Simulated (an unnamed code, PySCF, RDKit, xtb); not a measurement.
# SiHSeO2F: from the formula to a structure, part 2 of 2

Only the formula SiHSeO2F is given. Aim: find the structure of lowest free energy at 298.15 K, then its properties.

xtb, the unnamed code and PySCF; isolated molecules.

## Step 11: c925a at CCSD(T)/def2-SVP

input.yaml reads:

```yaml
crystal:
  periodic: [false, false, false]
  atoms:
    - symbol: F
      position_ang: [-1.451082, 0.677746, 0.485465]
    - symbol: O
      position_ang: [-1.538971, 0.351338, 3.068333]
    - symbol: O
      position_ang: [-1.409206, -1.934871, 1.429592]
    - symbol: Se
      position_ang: [0.578113, -1.752423, 1.465857]
    - symbol: Si
      position_ang: [-1.094224, -0.348753, 1.669327]
    - symbol: H
      position_ang: [-1.851537, 1.261210, 3.034538]
basis:
  gaussian: {orbitals: def2-SVP}
correlation: {method: ccsd_t, frozen_orbitals: {H: 0, O: 1, Si: 5, Se: 9, F: 1}}
```

Command:

```console
$ dft run input.yaml --threads 1 --pin off --max-ram 2610MiB --events-out events.jsonl --progress --plain --runs-dir runs
```

Output (excerpt; [...] marks lines left out):

```text
Warning: RAYON_NUM_THREADS=1 ignored (pool sized by the plan → 1); use --threads N
Functional definition: HF
  name "HF"
[...]
907 factors; integrals over basis functions are off by at most 7.3e-4 eV
[...]
mean field -79947.76924244 eV, -2938.0263291154 hartree, gradient 4.9e-6 eV, S^2 0.000000; 1 other end points of the search recorded, 0 dependent functions left out
17 core orbitals not correlated: weight in the atoms' cores, before any rotation towards them, 1.000 or more for the frozen orbitals, at most 0.000 for the correlated occupied ones
reference -79947.76924244 eV, -2938.0263291154 hartree; 20, 20 occupied and 60, 60 virtual orbitals, 907 factors
second order -23.84128031 eV of doubles, -0.00000000 eV of singles
cycle   1  -23.31791432 eV  change    5.2e-1 eV  update   1.2e-1
[...]
cycle  10  -24.05746849 eV  change    1.1e-5 eV  update   3.6e-5
perturbative correction -0.63675745 eV, -0.0234004048 hartree
Total energy: -79972.46346839 eV, -2938.9338251807 hartree
```

Wall time 16 s (1 thread of Arm Neoverse V2, shared host).

## Step 12: The ranking

Energies in kcal/mol from c198a; G adds the thermal terms to the CCSD(T)/def2-SVP + MP2/def2-TZVPP - MP2/def2-SVP energy. The columns left of the relaxed level are at the tight-binding geometries.

```csv
label,SMILES,spin,GFN2-xTB,HF/STO-3G,r2SCAN-D4/def2-SVP,PBE0-D3(BJ)/def2-SVP,HF/def2-SVP,MP2/def2-SVP,CCSD(T)/def2-SVP + MP2/def2-TZVPP - MP2/def2-SVP,G,share at equilibrium,T1
c198a,O[Si@]1(F)O[Se]1,singlet,0.0,0.0,0.0,0.0,0.0,0.0,0.0,0.0,89.5 %,0.013
c925a,O[Si@]1(F)O[Se]1,singlet,0.7,2.9,1.4,1.4,1.3,1.4,1.5,1.3,10.5 %,0.013
c745,[F][SiH]1[O][Se][O]1 ‡,singlet,4.8,-6.9,25.2,23.5,21.6,25.8,21.9,21.4,< 0.1 %,0.013
```

‡ marks the bonded skeleton alone, with all bonds drawn single: no Lewis structure was assigned that passes a check against the bond lengths.

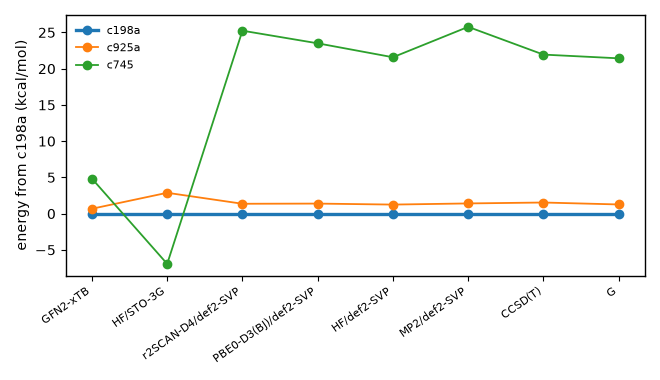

The finalists at each level, measured from c198a.

Lowest found: c198a, `O[Si@]1(F)O[Se]1`, a singlet of point group C1. Bond lengths: F1–Si5 1.596 Å, O2–Si5 1.639 Å, O3–Si5 1.627 Å, Se4–Si5 2.199 Å, O3–H6 0.963 Å. Angles: F1–Si5–O2 118.2°, F1–Si5–O3 104.8°, F1–Si5–Se4 121.1°, O2–Si5–O3 121.5°, O2–Si5–Se4 60.5°, O3–Si5–Se4 125.9°, Si5–O3–H6 116.4°.

```xyz
6

F    -3.9062    1.7356   -0.4613
O    -1.7171    2.3783    1.1214
O    -2.8028   -0.2287    0.7408
Se   -0.6055    2.0732   -0.5041
Si   -2.5303    1.2847    0.2107
H    -2.0726   -0.6601    1.1978
```

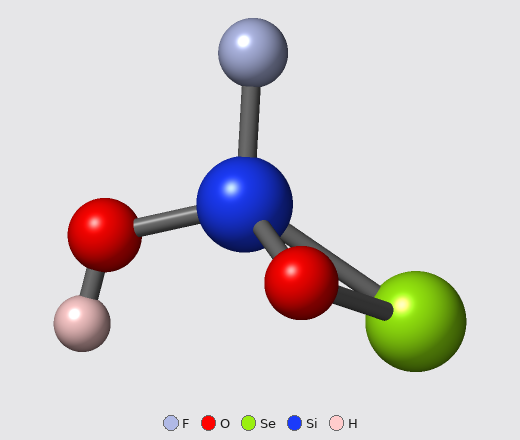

The lowest structure found, seen from a chosen angle (fluorine light blue, oxygen red, selenium green, silicon blue, hydrogen pink).

## Step 13: Density, orbitals and dipole (PBE0/def2-TZVPD)

input.yaml reads:

```yaml
crystal:
  periodic: [false, false, false]
  atoms:
    - {symbol: F, position_ang: [-3.906205, 1.735609, -0.461272]}
    - {symbol: O, position_ang: [-1.717118, 2.378253, 1.121387]}
    - {symbol: O, position_ang: [-2.802786, -0.228727, 0.740800]}
    - {symbol: Se, position_ang: [-0.605487, 2.073221, -0.504067]}
    - {symbol: Si, position_ang: [-2.530338, 1.284736, 0.210733]}
    - {symbol: H, position_ang: [-2.072592, -0.660061, 1.197820]}
basis:
  gaussian:
    orbitals: def2-TZVPD
hamiltonian:
  xc: pbe0
output:
  forces: true
  orbitals: {seedname: orbitals}
```

Command:

```console
$ dft run input.yaml --threads 1 --pin off --max-ram 2610MiB --events-out events.jsonl --progress --plain --runs-dir runs
```

Output (excerpt; [...] marks lines left out):

```text
Warning: RAYON_NUM_THREADS=1 ignored (pool sized by the plan → 1); use --threads N
[... 2 set-up lines as earlier in the session ...]
[...]
1365 factors; their error is unknown
[...]
mean field -80043.33583430 eV, -2941.5383365888 hartree, gradient 2.1e-5 eV, S^2 0.000000; 0 other end points of the search recorded, 0 dependent functions left out
[...]
reference -80043.33588397 eV, -2941.5383384141 hartree; 37, 37 occupied and 192, 192 virtual orbitals, 1365 factors
[...]
Atom 1 at    -1.717118     2.378253     1.121387 Å, force    -0.134691    -0.436270    -0.563479 eV/Å
Atom 2 at    -2.802786    -0.228727     0.740800 Å, force     0.142346     0.483429    -0.107994 eV/Å
Atom 3 at    -0.605487     2.073221    -0.504067 Å, force    -0.312001    -0.003768     0.315323 eV/Å
Atom 4 at    -2.530338     1.284736     0.210733 Å, force    -0.416464     0.165950    -0.015165 eV/Å
Atom 5 at    -2.072592    -0.660061     1.197820 Å, force    -0.086700     0.070728    -0.065268 eV/Å
Dipole moment:     0.244653    -0.405410    -0.010359 e Å
```

Run time: 18 s. Hardware: 1 thread of Arm Neoverse V2, shared host; peak memory 0.66 GiB.

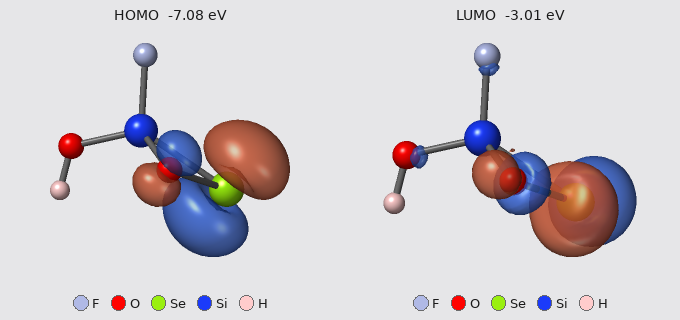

Frontier orbitals of this run, surfaces at ±0.2 Å^-3/2.

## Step 14: Frequencies after a tight-binding relaxation (GFN2-xTB)

start.xyz reads:

```xyz
6
c198a
F     -3.906205     1.735609    -0.461272
O     -1.717118     2.378253     1.121387
O     -2.802786    -0.228727     0.740800
Se    -0.605487     2.073221    -0.504067
Si    -2.530338     1.284736     0.210733
H     -2.072592    -0.660061     1.197820
```

Command:

```console
$ xtb start.xyz --gfn 2 --ohess tight
```

Output (excerpt; [...] marks lines left out):

```text
[...]
         ::                     SUMMARY                     ::
         :::::::::::::::::::::::::::::::::::::::::::::::::::::
         :: total energy             -18.403324107212 Eh    ::
         :: gradient norm              0.000260427865 Eh/a0 ::
         :: HOMO-LUMO gap              2.046303350781 eV    ::
         ::.................................................::
         :: SCC energy               -18.478069422073 Eh    ::
         :: -> isotropic ES            0.072501000491 Eh    ::
         :: -> anisotropic ES         -0.005875855921 Eh    ::
         :: -> anisotropic XC          0.000422342603 Eh    ::
         :: -> dispersion             -0.004326443016 Eh    ::
         :: repulsion energy           0.074745314861 Eh    ::
         :: add. restraining           0.000000000000 Eh    ::
         :: total charge              -0.000000000000 e     ::
         :::::::::::::::::::::::::::::::::::::::::::::::::::::
[...]
          | TOTAL ENERGY              -18.403324107222 Eh   |
          | TOTAL ENTHALPY            -18.375035820583 Eh   |
          | TOTAL FREE ENERGY         -18.413890470620 Eh   |
          | GRADIENT NORM               0.000260444876 Eh/α |
[...]
```

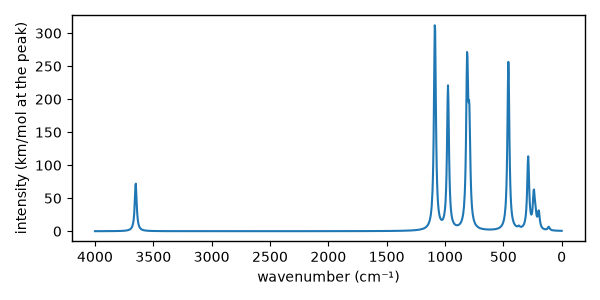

Harmonic infrared spectrum, unscaled, lines broadened by 10 cm⁻¹.

## Step 15: Electronic excitations (TD-CAM-B3LYP/def2-SVPD)

An in-house driver calls PySCF's response routines at TD-CAM-B3LYP/def2-SVPD; it has no typed input.

Output:

```text
coarse grid: 31880 points
cycle   1  E = -2941.3673789927  dE = -1.548e-01  |g| = 9.934e-01  |ddm| = 3.303e+00
cycle   2  E = -2941.1069434484  dE =  2.604e-01  |g| = 1.528e+00  |ddm| = 2.281e+00
cycle   3  E = -2941.5449181044  dE = -4.380e-01  |g| = 2.196e-01  |ddm| = 1.338e+00
cycle   4  E = -2941.5545862598  dE = -9.668e-03  |g| = 7.247e-02  |ddm| = 2.544e-01
cycle   5  E = -2941.5555008723  dE = -9.146e-04  |g| = 1.498e-02  |ddm| = 6.268e-02
cycle   6  E = -2941.5555573138  dE = -5.644e-05  |g| = 4.025e-03  |ddm| = 2.710e-02
cycle   7  E = -2941.5555610848  dE = -3.771e-06  |g| = 1.219e-03  |ddm| = 6.003e-03
final grid: 64392 points
cycle   8  E = -2941.5554503380  dE = -3.961e-08  |g| = 1.420e-03  |ddm| = 2.473e-03
cycle   9  E = -2941.5554501256  dE =  2.124e-07  |g| = 1.826e-03  |ddm| = 2.217e-03
cycle  10  E = -2941.5554506502  dE = -5.247e-07  |g| = 1.084e-04  |ddm| = 1.227e-03
cycle  11  E = -2941.5554506521  dE = -1.836e-09  |g| = 2.058e-05  |ddm| = 1.082e-04
cycle  12  E = -2941.5554506524  dE = -3.261e-10  |g| = 1.589e-05  |ddm| = 7.225e-05
converged SCF energy = -2941.5554506524

Static polarisability (au): isotropic 55.416, principal 47.854 50.176 68.218

Singlet excitations
state   eV       nm        f      main configurations
  1   2.2008    563.4   0.00007   H->L 0.98
  2   4.1584    298.2   0.00863   H-1->L 0.95
  3   5.1579    240.4   0.02037   H->L+1 0.84, H->L+2 0.09
  4   5.7947    214.0   0.00145   H-2->L 0.88
  5   6.4999    190.7   0.01390   H->L+2 0.74, H->L+1 0.10
  6   6.9082    179.5   0.08133   H-1->L+1 0.74, H-3->L 0.14
  7   7.1444    173.5   0.03543   H->L+3 0.56, H-3->L 0.17, H->L+6 0.11
  8   7.2176    171.8   0.06115   H->L+4 0.46, H->L+5 0.12, H->L+3 0.11

Triplet excitations (Tamm-Dancoff, eV): 1.4841 3.1443 4.7796
```

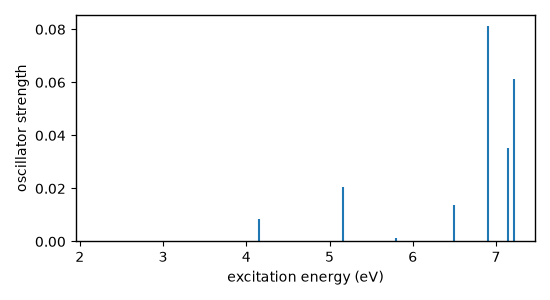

Vertical excitations as sticks.

The roots found:

```csv
excited state,energy (eV),strength
1,2.201,0.0001
2,4.158,0.0086
3,5.158,0.0204
4,5.795,0.0014
5,6.500,0.0139
6,6.908,0.0813
7,7.144,0.0354
8,7.218,0.0612
```

## Step 16: NMR shieldings (GIAO PBE0/pcSseg-1)

An in-house driver calls PySCF's response routines at GIAO PBE0/pcSseg-1; it has no typed input.

Output:

```text
coarse grid: 31880 points
cycle   1  E = -2940.8919965380  dE = -2.009e-01  |g| = 1.261e+00  |ddm| = 2.782e+00
cycle   2  E = -2940.2449188493  dE =  6.471e-01  |g| = 2.099e+00  |ddm| = 1.991e+00
cycle   3  E = -2941.0509858465  dE = -8.061e-01  |g| = 4.942e-01  |ddm| = 1.668e+00
cycle   4  E = -2941.1004039618  dE = -4.942e-02  |g| = 1.798e-01  |ddm| = 4.325e-01
cycle   5  E = -2941.1057171325  dE = -5.313e-03  |g| = 3.853e-02  |ddm| = 1.126e-01
cycle   6  E = -2941.1059544765  dE = -2.373e-04  |g| = 1.145e-02  |ddm| = 3.431e-02
cycle   7  E = -2941.1059806305  dE = -2.615e-05  |g| = 3.727e-03  |ddm| = 1.141e-02
cycle   8  E = -2941.1059825266  dE = -1.896e-06  |g| = 1.026e-03  |ddm| = 2.319e-03
final grid: 64392 points
cycle   9  E = -2941.1059404068  dE =  5.339e-07  |g| = 1.928e-03  |ddm| = 2.226e-03
cycle  10  E = -2941.1059373121  dE =  3.095e-06  |g| = 4.319e-03  |ddm| = 4.309e-03
cycle  11  E = -2941.1059411760  dE = -3.864e-06  |g| = 4.432e-04  |ddm| = 2.960e-03
cycle  12  E = -2941.1059412106  dE = -3.466e-08  |g| = 5.000e-05  |ddm| = 2.959e-04
cycle  13  E = -2941.1059412111  dE = -4.284e-10  |g| = 5.817e-06  |ddm| = 3.839e-05
converged SCF energy = -2941.1059412111

GIAO shielding tensors (ppm)
atom      isotropic    diamagn.    paramagn.     s11        s22        s33       span
  0 F      347.411     464.934    -117.523    258.417    345.650    438.165    179.748
  1 O      530.342     394.844     135.498    230.037    476.946    884.045    654.008
  2 O      300.173     388.398     -88.225    233.602    287.845    379.072    145.469
  3 Se     -86.161    3002.436   -3088.597  -3536.864    857.857   2420.522   5957.386
  4 Si     415.500     878.003    -462.503    348.956    418.877    478.667    129.711
  5 H       29.323      32.850      -3.527     20.048     24.038     43.883     23.835
```

Isotropic shieldings, averaged over atoms that the bond graph makes equivalent (absolute, not shifts; non-relativistic, which misses 10 ppm and more beside bromine and heavier atoms):

```csv
atoms,shielding (ppm)
F1,347.4
O2,530.3
O3,300.2
Se4,-86.2
Si5,415.5
H6,29.32
```

## Step 17: The cation at the same geometry (PBE0/def2-TZVPD)

Changes to input.yaml since step 13:

```diff
@@ -1 +1,4 @@
+basis:
+  gaussian:
+    orbitals: def2-TZVPD
 crystal:
@@ -9,9 +12,7 @@
     - {symbol: H, position_ang: [-2.072592, -0.660061, 1.197820]}
-basis:
-  gaussian:
-    orbitals: def2-TZVPD
+total_charge: 1
+magnetization:
+  spin_polarized: true
+  initial_magnetization: 1
 hamiltonian:
-  xc: pbe0
-output:
-  forces: true
-  orbitals: {seedname: orbitals}
+  xc: {name: PBE0}
```

Command:

```console
$ dft run input.yaml --threads 1 --pin off --max-ram 2610MiB --events-out events.jsonl --progress --plain --runs-dir runs
```

Output (excerpt; [...] marks lines left out):

```text
Warning: RAYON_NUM_THREADS=1 ignored (pool sized by the plan → 1); use --threads N
[... 2 set-up lines as earlier in the session ...]
[...]
1365 factors; their error is unknown
[...]
mean field -80033.95210820 eV, -2941.1934910151 hartree, gradient 1.5e-5 eV, S^2 0.756730; 0 other end points of the search recorded, 0 dependent functions left out
reference -80033.95215178 eV, -2941.1934926167 hartree; 37, 36 occupied and 192, 193 virtual orbitals, 1365 factors
Total energy: -80033.95215178 eV, -2941.1934926167 hartree
```

Wall time 29 s (1 thread of Arm Neoverse V2, shared host); peak memory 0.58 GiB.

Difference from the parent: 9.38 eV.

## Step 18: The anion at the same geometry (PBE0/def2-TZVPD)

Changes to input.yaml since step 17:

```diff
@@ -12,3 +12,3 @@
     - {symbol: H, position_ang: [-2.072592, -0.660061, 1.197820]}
-total_charge: 1
+total_charge: -1
 magnetization:
@@ -17,2 +17,4 @@
 hamiltonian:
-  xc: {name: PBE0}
+  xc: pbe0
+scf:
+  lower_state_search: off
```

Command:

```console
$ dft run input.yaml --threads 1 --pin off --max-ram 2610MiB --events-out events.jsonl --progress --plain --runs-dir runs
```

Output (excerpt; [...] marks lines left out):

```text
Warning: RAYON_NUM_THREADS=1 ignored (pool sized by the plan → 1); use --threads N
[... 2 set-up lines as earlier in the session ...]
[...]
1365 factors; their error is unknown
[...]
mean field -80044.42273780 eV, -2941.5782795557 hartree, gradient 1.0e-5 eV, S^2 0.753351; 0 other end points of the search recorded, 0 dependent functions left out
reference -80044.42278011 eV, -2941.5782811106 hartree; 38, 37 occupied and 191, 192 virtual orbitals, 1365 factors
Total energy: -80044.42278011 eV, -2941.5782811106 hartree
Checks for a lower state left out: stability, starts, cluster_reference, orbital_swaps, neighbouring_geometries, increment
```

Wall time 17 s (1 thread of Arm Neoverse V2, shared host).

Parent less the species with the added electron: 1.09 eV.

## Step 19: The triplet at the same geometry (PBE0/def2-TZVPD)

Changes to input.yaml since step 18:

```diff
@@ -1,4 +1 @@
-basis:
-  gaussian:
-    orbitals: def2-TZVPD
 crystal:
@@ -12,9 +9,5 @@
     - {symbol: H, position_ang: [-2.072592, -0.660061, 1.197820]}
-total_charge: -1
-magnetization:
-  spin_polarized: true
-  initial_magnetization: 1
-hamiltonian:
-  xc: pbe0
-scf:
-  lower_state_search: off
+basis:
+  gaussian: {orbitals: def2-TZVPD}
+magnetization: {spin_polarized: true, initial_magnetization: 2}
+hamiltonian: {xc: pbe0}
```

Command:

```console
$ dft run input.yaml --threads 1 --pin off --max-ram 2610MiB --events-out events.jsonl --progress --plain --runs-dir runs
```

Output (excerpt; [...] marks lines left out):

```text
Warning: RAYON_NUM_THREADS=1 ignored (pool sized by the plan → 1); use --threads N
[... 2 set-up lines as earlier in the session ...]
[...]
1365 factors; their error is unknown
[...]
mean field -80041.78657622 eV, -2941.4814024044 hartree, gradient 5.3e-5 eV, S^2 2.011730; 0 other end points of the search recorded, 0 dependent functions left out
reference -80041.78663172 eV, -2941.4814044442 hartree; 38, 36 occupied and 191, 193 virtual orbitals, 1365 factors
Total energy: -80041.78663172 eV, -2941.4814044442 hartree
```

Run time: 26 s. Hardware: 1 thread of Arm Neoverse V2, shared host; peak memory 0.59 GiB.

It lies 1.55 eV above the singlet.

## Step 20: Outcome

The summary covers parts 1 to 2.

| quantity | value |
| --- | --- |
| lowest structure found | O[Si@]1(F)O[Se]1, singlet, C1 |
| next finalist | O[Si@]1(F)O[Se]1, singlet, 1.3 kcal/mol higher in G |
| share at equilibrium, among the finalists | 89.5 % |
| funnel | 60 starts, 48 minima at GFN2-xTB, 17 screening runs, 3 relaxed, 3 ranked |
| harmonic wavenumbers, lowest and highest (PBE0-D3(BJ)/def2-SVP) | 134 and 3921 cm⁻¹ |
| rotational constants, same geometry | 0.1728, 0.05483, 0.05059 cm⁻¹ |
| dipole moment (PBE0/def2-TZVPD) | 2.27 D |
| HOMO energy (PBE0/def2-TZVPD) | -7.08 eV |
| LUMO energy (PBE0/def2-TZVPD) | -3.01 eV |
| HOMO–LUMO gap (PBE0/def2-TZVPD) | 4.07 eV |
| lowest excitation (TD-CAM-B3LYP/def2-SVPD) | 2.20 eV (f = 0.000) |
| strongest of the states computed, same level | 6.91 eV (f = 0.081) |
| lowest triplet excitation, same level, Tamm-Dancoff | 1.48 eV |
| vertical ionisation energy | 9.38 eV |
| vertical electron affinity | 1.09 eV |
| vertical triplet less singlet | +1.55 eV |

**Reading.** The lowest structure found is `O[Si@]1(F)O[Se]1`. The next finalist is drawn with the same bonds. At 1.3 kcal/mol the two aren't resolved. r2SCAN-D4/def2-SVP, PBE0-D3(BJ)/def2-SVP, HF/def2-SVP and MP2/def2-SVP already put its bonding pattern lowest among the structures in one piece; GFN2-xTB favours the singlet O=[Si](F)O[SeH] (c890b, not a finalist); HF/STO-3G favours the singlet [F][SiH]1[O][Se][O]1 ‡. 3 minima inside the window were never screened. Lowest found is not proven lowest: the search is finite, and each finalist counts with one conformer. Patterns outside the rules of the enumeration were met only by chance.

‡ marks the bonded skeleton alone, with all bonds drawn single: no Lewis structure was assigned that passes a check against the bond lengths.
